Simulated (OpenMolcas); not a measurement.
Single-point calculation, with input and output: N₂

- system: N₂, SMILES N#N
- method: HF/ANO-S-MB, RHF (OpenMolcas 26.06)

The geometry comes from this level: PBE0-D4/def2-TZVP.

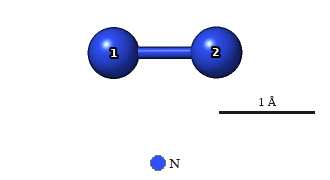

Fig. 1: The structure (ball-and-stick view, seen at an oblique angle; atoms are numbered from 1 in the order of the input). Bond lengths as drawn: N–N 1.09 Å.

The input
```
&gateway
coord
2
bohr
N      0.87966751    -0.28402584     0.45315632
N     -0.87966751     0.28402584    -0.45315632
basis
ANO-S-MB
group
NoSym
&seward
&scf
prorbitals
1 1
```

Hardware: 1 thread of Arm Neoverse V2, 24 GiB of memory available, shared host.

Run as:
```bash
export MOLCAS_MEM=1860
pymolcas step1.inp > step1.log
```

Output
```
--- Start Module: gateway ---

                                              &GATEWAY

                       available to each process: 1.9 GB of memory, 1 thread

++    Symmetry information:
      ---------------------

                    Character Table for C1

                             E
                    a        1  x, y, xy, Rz, z, xz, Ry, yz, Rx, I
--

++    Basis set information:
      ----------------------

      Basis set label: N.ANO-S...2S1P.

      Electronic valence basis set:
      ------------------
      Associated Effective Charge   7.000000 au
      Associated Actual Charge      7.000000 au
      Nuclear Model: Point charge

      Shell  nPrim  nBasis  Cartesian Spherical Contaminant
         s      10       2        X
         p       6       1        X
--

++    Molecular structure info:
      -------------------------

                    ************************************************
                    **** Cartesian Coordinates / bohr, angstrom ****
                    ************************************************

     Center  Label                x              y              z                     x              y              z
        1      N1               0.879668      -0.284026       0.453156              0.465500      -0.150300       0.239800
        2      N2              -0.879668       0.284026      -0.453156             -0.465500       0.150300      -0.239800
--

            Nuclear Potential Energy             23.79834183 au

--- Stop Module: gateway /rc=_RC_ALL_IS_WELL_ ---

--- Start Module: seward ---

                                              &SEWARD

                       available to each process: 1.9 GB of memory, 1 thread

               SEWARD will generate:
                  Multipole Moment integrals up to order  2
                  Kinetic Energy integrals
                  Nuclear Attraction integrals (point charge)
                  One-Electron Hamiltonian integrals
                  Velocity integrals
                  Orbital angular momentum around (  0.0000  -0.0000   0.0000 )
                  Velocity quadrupole around (  0.0000  -0.0000   0.0000 )
                  Two-Electron Repulsion integrals

                   Integrals are discarded if absolute value <: 1.00E-14
                   Integral cutoff threshold is set to       <: 1.00E-16

            Nuclear Potential Energy             23.79834183 au

      Basis set specifications :
      Symmetry species         a
      Basis functions           10

--- Stop Module: seward /rc=_RC_ALL_IS_WELL_ ---

--- Start Module: scf ---

                                                &SCF

                       available to each process: 1.9 GB of memory, 1 thread

++    Input section:
      --------------

      Header of the integral files:

      Cartesian coordinates in angstrom:
      -----------------------------------------------------
      No.  Label        X            Y            Z
      -----------------------------------------------------
       1   N1         0.46550000  -0.15030000   0.23980000
       2   N2        -0.46550000   0.15030000  -0.23980000
      -----------------------------------------------------
      Nuclear repulsion energy =   23.79834183
--

++    Orbital specifications:
      -----------------------

      Symmetry species               1
                                     a
      Frozen orbitals                0
      Occupied orbitals              7
      Secondary orbitals             3
      Deleted orbitals               0
      Total number of orbitals      10
      Number of basis functions     10
--

      Molecular charge                           0.000

++    Optimization specifications:
      ----------------------------

      SCF Algorithm: Conventional
      Minimized density differences are used
      Number of density matrices in core                 5
      Maximum number of NDDO SCF iterations            400
      Maximum number of HF SCF iterations              400
      Threshold for SCF energy change             1.00E-09
      Threshold for density matrix                1.00E-04
      Threshold for Fock matrix                   1.50E-04
      Threshold for linear dependence             1.00E-09
      Threshold at which DIIS is turned on        1.50E-01
      Maximum depth in the DIIS procedure                5
      Maximum depth in the BFGS Hessian update          30
      Threshold at which QNR/C2DIIS is turned on  7.50E-02
      Threshold for Norm(delta) (QNR/C2DIIS)      1.00E-03
      All orbitals punched on: SCFORB
--

      Input vectors read from INPORB
      Orbital file label: *Guess orbitals

++ Convergence information
                                   SCF        iterations: Energy and convergence statistics

Iter     Tot. SCF        One-elec.       Two-elec.     Energy      Max Dij or  Max Fij      DNorm      TNorm      AccCon     Time
         Energy          Energy          Energy        Change      Delta Norm                                                in Sec.
   1  -108.649983890  -191.532794453    59.084468738   0.00E+00    1.84E-01*   1.55E-01*    5.36E+00   2.77E+01   None         0.
   2  -108.686834677  -191.799493000    59.314316498  -3.69E-02*   4.52E-02*   3.87E-02*    8.28E-01   2.77E+01   EDIIS        0.
   3  -108.689007638  -191.869655216    59.382305753  -2.17E-03*   1.54E-04*   1.23E-02*    3.76E-02   2.77E+01   c2DIIS       0.
   4  -108.689141116  -191.892218757    59.404735816  -1.33E-04*   1.59E-05    6.38E-05     1.79E-04   2.77E+01   QNRc2DIIS    0.
   5  -108.689141117  -191.892174918    59.404691975  -1.51E-09*   4.43E-06    6.10E-06     9.24E-06   2.77E+01   QNRc2DIIS    0.
   6  -108.689141117  -191.892161273    59.404678330  -5.70E-11    2.61E-07    1.30E-06     3.52E-04   2.77E+01   QNRc2DIIS    0.

       Convergence after   6 Iterations
--

 *****************************************************************************************************************************
 *                                             SCF/KS-DFT Program, Final results                                             *
 *                                                       Final Results                                                       *
 *****************************************************************************************************************************

::    Total SCF energy                               -108.6891411175
      One-electron energy                            -191.8921612729
      Two-electron energy                              59.4046783300
      Nuclear repulsion energy                         23.7983418255
      Kinetic energy (interpolated)                   107.5908198764
      Virial theorem                                    1.0102083174
      Total spin, S(S+1)                                0.0000000000
      Total spin, S                                     0.0000000000
      Max non-diagonal density matrix element           0.0000004964
      Max non-diagonal Fock matrix element              0.0000001058

      All orbitals with orbital energies smaller than  E(LUMO)+0.5 are printed

++    Molecular orbitals:
      -------------------

      Title: SCF orbitals

      Molecular orbitals for symmetry species 1: a

          Orbital            1         2         3         4         5         6         7         8         9
          Energy          -15.9531  -15.9497   -1.6307   -0.8664   -0.7216   -0.7216   -0.6984    0.0829    0.0829
          Occ. No.          2.0000    2.0000    2.0000    2.0000    2.0000    2.0000    2.0000    0.0000    0.0000

--

++    Molecular charges:
      ------------------

      Mulliken charges per centre and basis function type
      ---------------------------------------------------

                N1      N2
      1s       2.0006  2.0006
      2s       1.7061  1.7061
      2px      1.2141  1.2141
      2pz      1.0568  1.0568
      2py      1.0223  1.0223
      Total    7.0000  7.0000

      N-E     -0.0000 -0.0000

      Total electronic charge=   14.000000

      Total            charge=   -0.000000
--

++    Static properties:
      ------------------

      LoProp Charges per center

                   N1       N2
      Nuclear      7.0000   7.0000
      Electronic  -7.0000  -7.0000

      Total       -0.0000  -0.0000
--

++    Natural Bond Order analysis
      ---------------------------
      Based on LoProp computed density
      -------------------------------------------------------------------------------------
      Atom A       Atom B       Bond Order
        N1           N2             0.778
      -------------------------------------------------------------------------------------
      NBO located      1.555 electrons involved in    1 bonds.
      NBO located      1.002 non-bonded electrons on atom N1
      NBO located      1.002 non-bonded electrons on atom N2
      The remaining    4.068 electrons are to be considered as diffuse
--

++    Molecular properties:
      ---------------------

      Charge (e):
                      =   -0.0000
      Dipole Moment (debye):
      Origin of the operator (angstrom)=    0.0000   -0.0000    0.0000
                   X= -7.9405E-15               Y= -2.1198E-15               Z=  7.3457E-15           Total=  1.1023E-14
      Quadrupole Moment (debye*angstrom):
      Origin of the operator (angstrom)=    0.0000   -0.0000    0.0000
                  XX= -1.3889E+01              XY=  5.3743E-01              XZ= -8.5746E-01              YY= -1.2398E+01
                  YZ=  2.7686E-01              ZZ= -1.2666E+01
      In traceless form (debye*angstrom)
                  XX= -1.3569E+00              XY=  8.0615E-01              XZ= -1.2862E+00              YY=  8.7959E-01
                  YZ=  4.1528E-01              ZZ=  4.7730E-01
--

--- Stop Module: scf /rc=_RC_ALL_IS_WELL_ ---

.##################.
.# Happy landing! #.
.##################.

    Timing: Wall=1.13 User=0.90 System=0.23
```

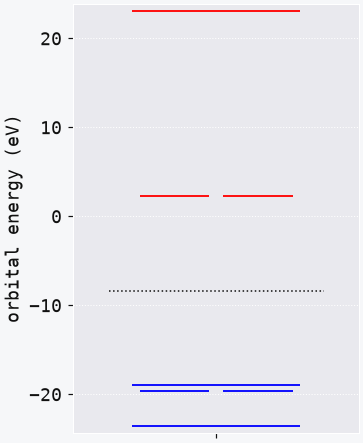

Fig. 2: Orbital energies near the frontier; the dotted line parts filled from empty levels, and levels within 0.02 eV of each other stand side by side. Highest filled −19.01 eV, lowest empty 2.26 eV, 21.27 eV apart.

Key numbers

| quantity | value |
| --- | --- |
| outcome | converged |
| total energy | −108.689141 hartree |
| basis functions | 10 |
| HOMO | −19.01 eV |
| LUMO | 2.26 eV |
| dipole moment | 0.00 debye |
| wall time | 1.3 s |
| peak memory | 0.37 GiB |
